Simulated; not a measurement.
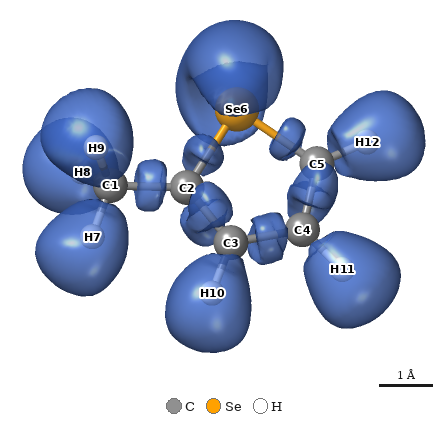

C5H6Se. Isosurface of the ELF at 0.75 (blue), seen at a tilt. Only the valence region is drawn (cores and ρ < 0.01 e/Å³ removed).

Geometry: PBE0-D4/def2-TZVP.

Theory: RKS PBE0-D4/def2-TZVPP.

Input

```
crystal:
  periodic: [false, false, false]
  atoms:
    - {symbol: C, position_ang: [-0.420679, -0.723351, 1.849715]}
    - {symbol: C, position_ang: [-0.207178, -0.086133, 0.522519]}
    - {symbol: C, position_ang: [0.618752, -0.495336, -0.475525]}
    - {symbol: C, position_ang: [0.624083, 0.311959, -1.648337]}
    - {symbol: C, position_ang: [-0.202288, 1.384766, -1.604915]}
    - {symbol: Se, position_ang: [-1.105942, 1.468456, 0.011379]}
    - {symbol: H, position_ang: [0.204003, -1.614586, 1.935857]}
    - {symbol: H, position_ang: [-1.460922, -1.027845, 1.993077]}
    - {symbol: H, position_ang: [-0.160405, -0.050717, 2.671404]}
    - {symbol: H, position_ang: [1.232225, -1.383877, -0.375029]}
    - {symbol: H, position_ang: [1.240620, 0.087529, -2.510389]}
    - {symbol: H, position_ang: [-0.362250, 2.129145, -2.369776]}
basis:
  gaussian: {orbitals: def2-TZVPP}
hamiltonian: {xc: pbe0, dispersion: d4}
output: {orbitals: {seedname: orbitals}}
```

Run with:

```sh
dft run in.yaml --threads 2 --pin off --events-out ev --progress --plain --max-ram 32768MiB --backend cuda --devices 0, --max-vram 18GiB
```

Q: Identify the bonds, lone pairs and shells in this picture.

A: At this value the surface marks out four regions between bonded C–C atoms (shared pairs), two regions between bonded C–Se atoms (shared pairs), six regions around hydrogen nuclei and one lobe on Se, pointing away from the bonds (lone pairs, which may merge into one lobe).

Values along some short contacts:
C–C (1.35 Å): the ELF peaks at about 0.95 between the atoms: localised, covalent bonding. C–Se (1.85 Å): the ELF peaks at about 0.90 between the atoms, as expected for a covalent bond.

Run time: the PBE0-D4/def2-TZVPP single point behind this (12 atoms in its input) took 7.5 s of wall time on one NVIDIA H100 GPU, with 2 threads of AMD EPYC 7R13. The host and GPU were shared, and the program was a development build.
